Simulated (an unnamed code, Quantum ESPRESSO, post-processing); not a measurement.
# Thickness dependence of honeycomb BP, part 7 of 7

Aim: screening, gap and ionisation potential of honeycomb BP against the number of layers.

Quantum ESPRESSO 7.5; plane-wave DFT, PBE, GBRV ultrasoft pseudopotentials; geometry by the unnamed code with PAW datasets.

So far. Step 14 (Bands along a path, 2 layers: no field): Along this path the valence top lies near K and the conduction bottom near K. Step 20 (Electrostatic potential, 3 layers): The slope in the vacuum is 0.100 eV/Å for an applied 0.10 V/Å, as it should be.

### Step 21. Bands along a path, 3 layers: no field

n3.f0.bands.in reads:

```
&control
  prefix = 'n3.f0.bands'
  outdir = './out'
  pseudo_dir = './pseudo'
  calculation = 'bands'
  tefield = .true.
  dipfield = .true.
/
&system
  ibrav = 0
  nat = 6
  ntyp = 2
  ecutwfc = 40
  ecutrho = 200
  occupations = 'smearing'
  smearing = 'fd'
  degauss = 0.004
  edir = 3
  emaxpos = 0.97
  eopreg = 0.04
  eamp = 0.0
  nbnd = 16
/
&electrons
  conv_thr = 1e-07
  mixing_beta = 0.4
  electron_maxstep = 120
  mixing_mode = 'local-TF'
/
ATOMIC_SPECIES
  P   30.9738  p_pbe_v1.5.uspp.F.UPF
  B   10.8100  b_pbe_v1.4.uspp.F.UPF
CELL_PARAMETERS angstrom
  3.20210274302111 -0.00000000000000 -0.00000000000000
  -1.60105137151056 2.77310232098412 -0.00000000000000
  -0.00000000000000 -0.00000000000000 23.60000000000000
ATOMIC_POSITIONS crystal
  P   0.666666666667 0.333333333333 0.335588644264
  B   0.333333333333 0.666666666667 0.335563427116
  P   0.333333333333 0.666666666667 0.500084401400
  B   0.666666666667 0.333333333333 0.500095102937
  P   0.666666666667 0.333333333333 0.664328792597
  B   0.333333333333 0.666666666667 0.664339631686
K_POINTS crystal_b
4
  0.0000000000 0.0000000000 0.0000000000 12
  0.5000000000 0.0000000000 0.0000000000 12
  0.3333333333 0.3333333333 0.0000000000 12
  0.0000000000 0.0000000000 0.0000000000 1
```

On the command line:

```bash
> cp -r out/n3.f0.save out/n3.f0.bands.save
> cp out/n3.f0.xml out/n3.f0.bands.xml
> OMP_NUM_THREADS=1 mpirun -n 2 pw.x -nk 2 -in n3.f0.bands.in > n3.f0.bands.out
```

Output:

```text
[banner, memory and clock lines left out]
Program PWSCF v.7.5 starts

          URL

     Presently no symmetry can be used with electric field

     Atomic positions and unit cell read from directory:
     ./out/n3.f0.bands.save/

     G-vector sticks info

     bravais-lattice index     =            0
     lattice parameter (alat)  =       6.0511  a.u.
     unit-cell volume          =    1414.1965 (a.u.)^3
     number of atoms/cell      =            6
     number of atomic types    =            2
     number of electrons       =        24.00
     number of Kohn-Sham states=           16
     kinetic-energy cutoff     =      40.0000  Ry
     charge density cutoff     =     200.0000  Ry
     Exchange-correlation=  SLA  PW   PBX  PBC
                           (   1   4   3   4   0   0   0)

     celldm(1)=   6.051097  celldm(2)=   0.000000  celldm(3)=   0.000000
     celldm(4)=   0.000000  celldm(5)=   0.000000  celldm(6)=   0.000000

     crystal axes: (cart. coord. in units of alat)
               a(1) = (   1.000000  -0.000000  -0.000000 )
               a(2) = (  -0.500000   0.866025  -0.000000 )
               a(3) = (  -0.000000  -0.000000   7.370157 )

     reciprocal axes: (cart. coord. in units 2 pi/alat)
               b(1) = (  1.000000  0.577350  0.000000 )
               b(2) = (  0.000000  1.154701  0.000000 )
               b(3) = (  0.000000  0.000000  0.135682 )

     PseudoPot. # 1 for P  read from file:
     ./pseudo/p_pbe_v1.5.uspp.F.UPF
     Pseudo is Ultrasoft + core correction, Zval =  5.0
     Generated by new atomic code, or converted to UPF format
     Using radial grid of  903 points,  6 beta functions with:
                l(1) =   0
                l(2) =   0
                l(3) =   1
                l(4) =   1
                l(5) =   2
                l(6) =   2
     Q(r) pseudized with  8 coefficients,  rinner =    1.300   1.300   1.300
                                                       1.300   1.300

     PseudoPot. # 2 for B  read from file:
     ./pseudo/b_pbe_v1.4.uspp.F.UPF
     Pseudo is Ultrasoft + core correction, Zval =  3.0
     Generated by new atomic code, or converted to UPF format
     Using radial grid of  781 points,  4 beta functions with:
                l(1) =   0
                l(2) =   0
                l(3) =   1
                l(4) =   1
     Q(r) pseudized with  8 coefficients,  rinner =    1.100   1.100   1.100

     atomic species   valence    mass     pseudopotential
     P                 5.00    30.97380     P ( 1.00)
     B                 3.00    10.81000     B ( 1.00)

     No symmetry found

   Cartesian axes

     site n.     atom                  positions (alat units)
         1        P      tau(   1) = (   0.5000000   0.2886751   2.4733410  )
         2        B      tau(   2) = (  -0.0000000   0.5773503   2.4731551  )
         3        P      tau(   3) = (  -0.0000000   0.5773503   3.6857006  )
         4        B      tau(   4) = (   0.5000000   0.2886751   3.6857794  )
         5        P      tau(   5) = (   0.5000000   0.2886751   4.8962075  )
         6        B      tau(   6) = (  -0.0000000   0.5773503   4.8962874  )

     number of k points=    37  Fermi-Dirac smearing, width (Ry)=  0.0040
                       cart. coord. in units 2pi/alat
        k(    1) = (   0.0000000   0.0000000   0.0000000), wk =   0.0540541
        k(    2) = (   0.0416667   0.0240563   0.0000000), wk =   0.0540541
        k(    3) = (   0.0833333   0.0481125   0.0000000), wk =   0.0540541
        k(    4) = (   0.1250000   0.0721688   0.0000000), wk =   0.0540541
        k(    5) = (   0.1666667   0.0962250   0.0000000), wk =   0.0540541
        k(    6) = (   0.2083333   0.1202813   0.0000000), wk =   0.0540541
        k(    7) = (   0.2500000   0.1443376   0.0000000), wk =   0.0540541
        k(    8) = (   0.2916667   0.1683938   0.0000000), wk =   0.0540541
        k(    9) = (   0.3333333   0.1924501   0.0000000), wk =   0.0540541
        k(   10) = (   0.3750000   0.2165064   0.0000000), wk =   0.0540541
        k(   11) = (   0.4166667   0.2405626   0.0000000), wk =   0.0540541
        k(   12) = (   0.4583333   0.2646189   0.0000000), wk =   0.0540541
        k(   13) = (   0.5000000   0.2886751   0.0000000), wk =   0.0540541
        k(   14) = (   0.4861111   0.3127314   0.0000000), wk =   0.0540541
        k(   15) = (   0.4722222   0.3367877   0.0000000), wk =   0.0540541
        k(   16) = (   0.4583333   0.3608439   0.0000000), wk =   0.0540541
        k(   17) = (   0.4444444   0.3849002   0.0000000), wk =   0.0540541
        k(   18) = (   0.4305556   0.4089564   0.0000000), wk =   0.0540541
        k(   19) = (   0.4166667   0.4330127   0.0000000), wk =   0.0540541
        k(   20) = (   0.4027778   0.4570690   0.0000000), wk =   0.0540541
        k(   21) = (   0.3888889   0.4811252   0.0000000), wk =   0.0540541
        k(   22) = (   0.3750000   0.5051815   0.0000000), wk =   0.0540541
        k(   23) = (   0.3611111   0.5292377   0.0000000), wk =   0.0540541
        k(   24) = (   0.3472222   0.5532940   0.0000000), wk =   0.0540541
        k(   25) = (   0.3333333   0.5773503   0.0000000), wk =   0.0540541
        k(   26) = (   0.3055556   0.5292377   0.0000000), wk =   0.0540541
        k(   27) = (   0.2777778   0.4811252   0.0000000), wk =   0.0540541
        k(   28) = (   0.2500000   0.4330127   0.0000000), wk =   0.0540541
        k(   29) = (   0.2222222   0.3849002   0.0000000), wk =   0.0540541
        k(   30) = (   0.1944444   0.3367877   0.0000000), wk =   0.0540541
        k(   31) = (   0.1666667   0.2886751   0.0000000), wk =   0.0540541
        k(   32) = (   0.1388889   0.2405626   0.0000000), wk =   0.0540541
        k(   33) = (   0.1111111   0.1924501   0.0000000), wk =   0.0540541
        k(   34) = (   0.0833333   0.1443376   0.0000000), wk =   0.0540541
        k(   35) = (   0.0555556   0.0962250   0.0000000), wk =   0.0540541
        k(   36) = (   0.0277778   0.0481125   0.0000000), wk =   0.0540541
        k(   37) = (   0.0000000   0.0000000   0.0000000), wk =   0.0540541

     Dense  grid:    67755 G-vectors     FFT dimensions: (  27,  27, 216)

     Smooth grid:    48251 G-vectors     FFT dimensions: (  25,  25, 180)

     The potential is recalculated from file :
     ./out/n3.f0.bands.save/charge-density

     negative rho (up, down):  1.513E-04 0.000E+00

     Adding external electric field

     Computed dipole along edir(3) :
        Dipole                0.0000 Ry au,          0.0000 Debye
        Dipole field          0.0000 Ry au,

        Potential amp.       -0.0000 Ry
        Total length         42.8136 bohr

[...]
c_bands:  1 eigenvalues not converged

     ethr =  4.17E-10,  avg # of iterations = 89.1

     End of band structure calculation

          k = 0.0000 0.0000 0.0000 (  5945 PWs)   bands (ev):

   -14.2627 -14.1633 -14.0782  -5.2608  -4.6320  -3.9204  -2.1248  -2.1248
    -2.0910  -2.0910  -2.0729  -2.0729   3.2672   3.8051   4.1941   4.2014

          k = 0.0417 0.0241 0.0000 (  5973 PWs)   bands (ev):

   -14.2360 -14.1367 -14.0517  -5.2314  -4.6031  -3.8923  -2.2683  -2.2327
    -2.2126  -2.1796  -2.1454  -2.1268   3.2952   3.8301   4.1417   4.2082

          k = 0.0833 0.0481 0.0000 (  5995 PWs)   bands (ev):

   -14.1560 -14.0570 -13.9724  -5.1433  -4.5167  -3.8081  -2.6666  -2.6261
    -2.6015  -2.3318  -2.2966  -2.2770   3.3752   3.8766   3.9987   4.0972

          k = 0.1250 0.0722 0.0000 (  5993 PWs)   bands (ev):

   -14.0231 -13.9248 -13.8409  -4.9970  -4.3733  -3.6686  -3.2480  -3.2012
    -3.1713  -2.5526  -2.5160  -2.4951   3.4801   3.7905   3.8070   3.9520

          k = 0.1667 0.0962 0.0000 (  6013 PWs)   bands (ev):

   -13.8384 -13.7411 -13.6582  -4.7936  -4.1761  -3.9400  -3.8904  -3.8525
    -3.4726  -2.8095  -2.7716  -2.7493   3.4584   3.5895   3.6266   3.9278

          k = 0.2083 0.1203 0.0000 (  6031 PWs)   bands (ev):

   -13.6033 -13.5074 -13.4257  -4.6948  -4.6428  -4.5965  -4.5276  -3.9164
    -3.2259  -3.0758  -3.0367  -3.0132   3.2588   3.3648   3.4332   4.1384

          k = 0.2500 0.1443 0.0000 (  6025 PWs)   bands (ev):

   -13.3204 -13.2262 -13.1463  -5.4671  -5.4060  -5.3601  -4.2189  -3.6102
    -3.3318  -3.2916  -3.2670  -2.9286   3.0362   3.1439   3.2285   4.2559

          k = 0.2917 0.1684 0.0000 (  6022 PWs)   bands (ev):

   -12.9936 -12.9017 -12.8241  -6.2331  -6.1682  -6.1190  -3.8554  -3.5637
    -3.5226  -3.4972  -3.2550  -2.5855   2.8290   2.9396   3.0360   3.4121

          k = 0.3333 0.1925 0.0000 (  6042 PWs)   bands (ev):

   -12.6301 -12.5413 -12.4668  -6.9696  -6.9022  -6.8505  -3.7625  -3.7208
    -3.6947  -3.4480  -2.8585  -2.2047   2.5806   2.6481   2.7792   2.8647

          k = 0.3750 0.2165 0.0000 (  6056 PWs)   bands (ev):

   -12.2431 -12.1588 -12.0888  -7.6521  -7.5837  -7.5312  -3.9222  -3.8799
    -3.8533  -3.0098  -2.4342  -1.8014   1.8249   2.3394   2.5199   2.6283

          k = 0.4167 0.2406 0.0000 (  6052 PWs)   bands (ev):

   -11.8602 -11.7830 -11.7203  -8.2436  -8.1773  -8.1267  -4.0386  -3.9960
    -3.9690  -2.5685  -2.0115  -1.4078   1.1546   1.6961   2.3083   2.4065

          k = 0.4583 0.2646 0.0000 (  6050 PWs)   bands (ev):

   -11.5427 -11.4762 -11.4249  -8.6759  -8.6163  -8.5717  -4.1094  -4.0666
    -4.0394  -2.1926  -1.6582  -1.0943   0.6535   1.2037   1.8448   2.3416

          k = 0.5000 0.2887 0.0000 (  6088 PWs)   bands (ev):

   -11.4080 -11.3492 -11.3062  -8.8413  -8.7877  -8.7484  -4.1331  -4.0902
    -4.0630  -2.0289  -1.5080  -0.9710   0.4580   1.0067   1.6600   2.3200

          k = 0.4861 0.3127 0.0000 (  6064 PWs)   bands (ev):

   -11.4005 -11.3419 -11.2990  -8.8350  -8.7814  -8.7423  -4.1860  -4.1423
    -4.1142  -2.0190  -1.4983  -0.9622   0.4591   1.0061   1.6575   2.3902

          k = 0.4722 0.3368 0.0000 (  6042 PWs)   bands (ev):

   -11.3784 -11.3201 -11.2777  -8.8160  -8.7627  -8.7240  -4.3374  -4.2913
    -4.2610  -1.9891  -1.4694  -0.9358   0.4618   1.0037   1.6494   2.5935

          k = 0.4583 0.3608 0.0000 (  6050 PWs)   bands (ev):

   -11.3418 -11.2843 -11.2426  -8.7848  -8.7322  -8.6940  -4.5686  -4.5193
    -4.4859  -1.9394  -1.4214  -0.8923   0.4651   0.9979   1.6341   2.9111

          k = 0.4444 0.3849 0.0000 (  6058 PWs)   bands (ev):

   -11.2915 -11.2351 -11.1945  -8.7424  -8.6906  -8.6533  -4.8565  -4.8037
    -4.7668  -1.8700  -1.3546  -0.8325   0.4668   0.9862   1.6091   3.3198

          k = 0.4306 0.4090 0.0000 (  6064 PWs)   bands (ev):

   -11.2285 -11.1737 -11.1346  -8.6900  -8.6396  -8.6035  -5.1786  -5.1223
    -5.0820  -1.7810  -1.2692  -0.7581   0.4644   0.9650   1.5714   3.7967

          k = 0.4167 0.4330 0.0000 (  6064 PWs)   bands (ev):

   -11.1543 -11.1016 -11.0648  -8.6298  -8.5812  -8.5469  -5.5149  -5.4553
    -5.4118  -1.6727  -1.1661  -0.6719   0.4554   0.9302   1.5171   4.3207

          k = 0.4028 0.4571 0.0000 (  6080 PWs)   bands (ev):

   -11.0713 -11.0215 -10.9877  -8.5651  -8.5191  -8.4872  -5.8472  -5.7848
    -5.7385  -1.5455  -1.0462  -0.5796   0.4392   0.8772   1.4421   4.8713

          k = 0.3889 0.4811 0.0000 (  6094 PWs)   bands (ev):

   -10.9827 -10.9369 -10.9072  -8.5009  -8.4584  -8.4301  -6.1582  -6.0932
    -6.0444  -1.3999  -0.9116  -0.4925   0.4200   0.8024   1.3430   5.4224

          k = 0.3750 0.5052 0.0000 (  6102 PWs)   bands (ev):

   -10.8935 -10.8532 -10.8291  -8.4442  -8.4067  -8.3831  -6.4288  -6.3615
    -6.3105  -1.2371  -0.7664  -0.4326   0.4140   0.7049   1.2177   5.3444

          k = 0.3611 0.5292 0.0000 (  6094 PWs)   bands (ev):

   -10.8112 -10.7783 -10.7618  -8.4029  -8.3721  -8.3550  -6.6384  -6.5691
    -6.5162  -1.0587  -0.6195  -0.4329   0.4497   0.5906   1.0664   5.1717

          k = 0.3472 0.5533 0.0000 (  6102 PWs)   bands (ev):

   -10.7465 -10.7231 -10.7164  -8.3820  -8.3591  -8.3495  -6.7684  -6.6978
    -6.6435  -0.8686  -0.5159  -0.4927   0.4812   0.5484   0.8938   5.0664

          k = 0.3333 0.5774 0.0000 (  6084 PWs)   bands (ev):

   -10.7170 -10.7028 -10.7014  -8.3771  -8.3593  -8.3546  -6.8108  -6.7397
    -6.6850  -0.6824  -0.6673  -0.4353   0.4287   0.6859   0.7307   5.0321

          k = 0.3056 0.5292 0.0000 (  6100 PWs)   bands (ev):

   -10.8484 -10.8089 -10.7856  -8.3400  -8.3052  -8.2844  -6.6721  -6.6025
    -6.5493  -1.1404  -0.6795  -0.4046   0.4515   0.6653   1.1468   5.1562

          k = 0.2778 0.4811 0.0000 (  6092 PWs)   bands (ev):

   -11.1877 -11.1251 -11.0774  -8.1158  -8.0631  -8.0256  -6.3419  -6.2753
    -6.2250  -1.7042  -1.1805  -0.6477   0.7358   1.1762   1.6932   5.4843

          k = 0.2500 0.4330 0.0000 (  6078 PWs)   bands (ev):

   -11.6407 -11.5645 -11.5027  -7.6984  -7.6374  -7.5922  -5.9044  -5.8411
    -5.7940  -2.2940  -1.7400  -1.1414   1.3332   1.8052   2.3230   5.6208

          k = 0.2222 0.3849 0.0000 (  6042 PWs)   bands (ev):

   -12.1237 -12.0398 -11.9702  -7.1459  -7.0825  -7.0350  -5.4005  -5.3407
    -5.2971  -2.8678  -2.2935  -1.6622   2.0451   2.5154   3.0237   5.1351

          k = 0.1944 0.3368 0.0000 (  6032 PWs)   bands (ev):

   -12.5902 -12.5014 -12.4268  -6.5002  -6.4372  -6.3901  -4.8554  -4.7996
    -4.7597  -3.4012  -2.8117  -2.1578   2.8332   3.2907   3.7842   4.6955

          k = 0.1667 0.2887 0.0000 (  6028 PWs)   bands (ev):

   -13.0158 -12.9236 -12.8457  -5.7876  -5.7269  -5.6815  -4.2918  -4.2402
    -4.2045  -3.8794  -3.2781  -2.6072   3.6788   4.0976   4.3341   4.4512

          k = 0.1389 0.2406 0.0000 (  6030 PWs)   bands (ev):

   -13.3878 -13.2931 -13.2127  -5.0301  -4.9731  -4.9305  -4.2931  -3.7353
    -3.6876  -3.6826  -3.6560  -2.9989   4.0119   4.1851   4.2530   4.5124

          k = 0.1111 0.1925 0.0000 (  6020 PWs)   bands (ev):

   -13.6986 -13.6020 -13.5199  -4.6399  -4.2545  -4.1978  -4.1646  -4.0153
    -3.3259  -3.2144  -3.1715  -3.1445   3.7757   4.0203   4.0849   4.2194

          k = 0.0833 0.1443 0.0000 (  6008 PWs)   bands (ev):

   -13.9437 -13.8459 -13.7624  -4.9096  -4.2877  -3.5869  -3.4916  -3.4413
    -3.4115  -2.7641  -2.7252  -2.7019   3.5758   3.9438   4.0201   4.0819

          k = 0.0556 0.0962 0.0000 (  6002 PWs)   bands (ev):

   -14.1205 -14.0217 -13.9373  -5.1043  -4.4783  -3.7707  -2.8118  -2.7698
    -2.7438  -2.4170  -2.3810  -2.3605   3.4119   3.9066   4.0480   4.1008

          k = 0.0278 0.0481 0.0000 (  5977 PWs)   bands (ev):

   -14.2271 -14.1278 -14.0429  -5.2216  -4.5935  -3.8829  -2.3134  -2.2771
    -2.2565  -2.1990  -2.1647  -2.1459   3.3044   3.8380   4.1360   4.1997

          k = 0.0000 0.0000 0.0000 (  5945 PWs)   bands (ev):

   -14.2627 -14.1633 -14.0782  -5.2608  -4.6320  -3.9204  -2.1248  -2.1248
    -2.0910  -2.0910  -2.0729  -2.0729   3.2672   3.8051   4.1941   4.1941

     XML data file, pseudopotentials, collected wavefunctions

```

Read from the output:

```
dipole along the normal              : 0 e·Å
valence top, on the run's zero       : -0.4046 eV
conduction bottom, on the run's zero : 0.4140 eV
gap by band count                    : 0.8186 eV
```

Band numbers count within the set of bands kept for display. The electronic bands at the labelled points (eV, zero at the highest filled level of the SCF mesh; v1 is the highest filled band, c1 the lowest empty one):

| point | v4 | v3 | v2 | v1 | c1 | c2 | c3 | c4 |
| --- | --- | --- | --- | --- | --- | --- | --- | --- |
| Γ | -1.66 | -1.66 | -1.64 | -1.64 | 3.70 | 4.24 | 4.63 | 4.64 |
| M | -3.63 | -1.59 | -1.07 | -0.54 | 0.89 | 1.44 | 2.10 | 2.76 |
| K | -6.25 | -0.25 | -0.23 | 0.00 | 0.86 | 1.12 | 1.17 | 5.47 |
| Γ | -1.66 | -1.66 | -1.64 | -1.64 | 3.70 | 4.24 | 4.63 | 4.63 |

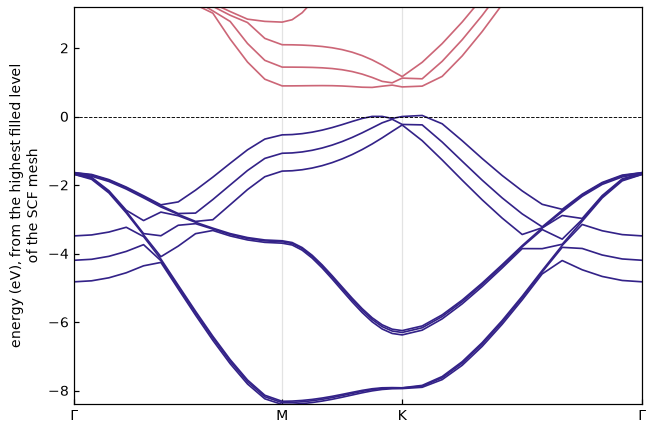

Electronic bands along the path; lines of filled and empty bands in two colours.

Along this path the valence top lies near K and the conduction bottom near K.

### Step 22. Polarisability from the dipole between 0 and 0.1 V/A, 3 layers

Read from the output:

```
change of slope in the vacuum : 0.09999 eV/Å
polarisability a cell         : 6.245 Å³
sheet polarisability 4πα/A    : 8.838 Å
```

Table of change of the potential energy, second field less first by z:

| z (Å) | change of the potential energy, second field less first (eV) |
| --- | --- |
| 0.0 | -0.369 |
| 2.5 | -0.488 |
| 5.0 | -0.239 |
| 7.5 | -0.0835 |
| 10.0 | -0.0336 |
| 12.5 | 0.00293 |
| 15.0 | 0.0764 |
| 17.5 | 0.138 |
| 20.0 | 0.378 |
| 22.5 | 0.628 |

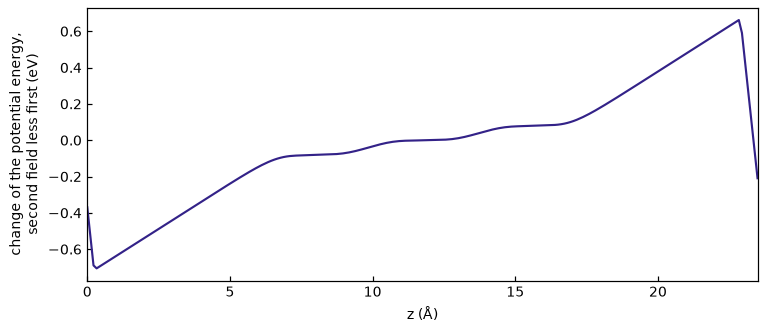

Change of the potential energy, second field less first against z.

### Step 23. The series side by side

All levels:

| level | sheet polarisability (Å) | gap without a field (eV) | vacuum over the valence top of the mesh (eV) |
| --- | --- | --- | --- |
| 1 layer | 2.662 | 0.904 | 5.125 |
| 2 layers | 5.677 | 0.8722 | 5.271 |
| 3 layers | 8.838 | 0.8186 | 5.154 |

### Step 24. A check by hand

From 2 to 3 layers, over the growth of the distance between the outermost mean planes: (8.838 − 5.677) Å / 3.851 Å = 0.821 = 1 − 1/ε, so ε = 5.6.

### Step 25. What came out

| Quantity | Value |
| --- | --- |
| 4πα/A of 1 layer | 2.66 Å |
| gap along the path, 1 layer | 0.90 eV |
| Kohn-Sham ionisation potential, 1 layer | 5.12 eV |
| 4πα/A of 2 layers | 5.68 Å |
| gap along the path, 2 layers | 0.87 eV |
| Kohn-Sham ionisation potential, 2 layers | 5.14 eV |
| 4πα/A of 3 layers | 8.84 Å |
| gap along the path, 3 layers | 0.82 eV |
| Kohn-Sham ionisation potential, 3 layers | 5.12 eV |

**Reading.** The sheet polarisability 4πα/A grows as 2.66, 5.68 and 8.84 Å for 1, 2 and 3 layers (PBE, GBRV ultrasoft). The last layer adds 3.85 Å between the outermost mean planes and 3.16 Å of 4πα/A; 1 − 1/ε = 0.821 gives ε = 5.6 along the normal for the stacked crystal at this spacing. The gap runs 0.90, 0.87 and 0.82 eV. The single layer was relaxed under plain PBE (a = 3.214 Å), the stacks with a dispersion correction (a = 3.203 Å for two layers), so the first step mixes stacking with a strain of -0.3 %. The nearest atoms of neighbouring layers lie 3.88 Å apart. With 1 − 1/ε so near one, ε is touchy: 0.1 Å more spacing would give ε = 5.0. On the path the edges lie as follows: K to K for 1, near K to near K for 2 and near K to near K for 3 (valence top to conduction bottom, by number of layers). One stacking was chosen. The ions are clamped in the field. Semilocal gaps are too small and shrink less with thickness than quasiparticle gaps, which also feel the screening by neighbours.

[Logs are printed without paths, hosts, clocks, repeated set-up lines and the standing remarks that a program may print on its own settings, such as how far it seeks lower states.]

[Hosts, paths, dates, database ids (printed as entryN), source tags and the programs' standing remarks are cut or masked in the printed files.]

[Maps of the electrostatic potential energy from the unnamed code leave out the sawtooth potential of an applied field or a dipole correction, so their vacuum need not be flat; planar profiles and work functions include it.]
